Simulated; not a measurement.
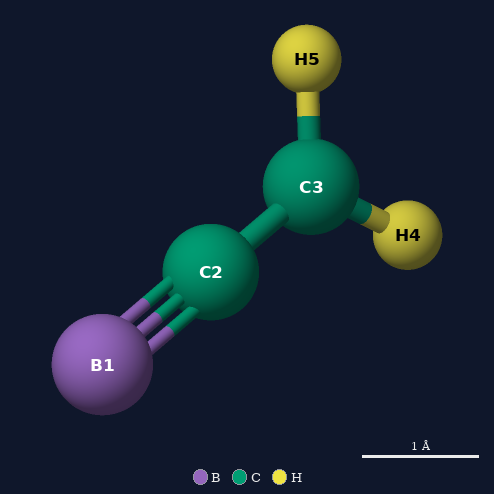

Orthographic view with a scale bar. The species has charge −1 and is a spin singlet. The geometry was computed by an optimisation with PBE0-D4/def2-TZVPD. No frequency run is at hand to confirm it as a minimum.

Give an XYZ file in the frame of the picture: x to the right, y up, z towards the viewer, origin at the mean of the atomic positions.

```xyz
5
C2H2B
B   -1.43  -1.22   1.10
C   -0.49  -0.42   0.38
C    0.37   0.32  -0.29
H    1.21  -0.10  -0.87
H    0.34   1.42  -0.32
```

Run time: the PBE0-D4/def2-TZVPD relaxation behind this (5 atoms in its input) needed 11 s of wall time on 2 threads of Arm Neoverse V1. The host was shared with other jobs. The program was a development build.
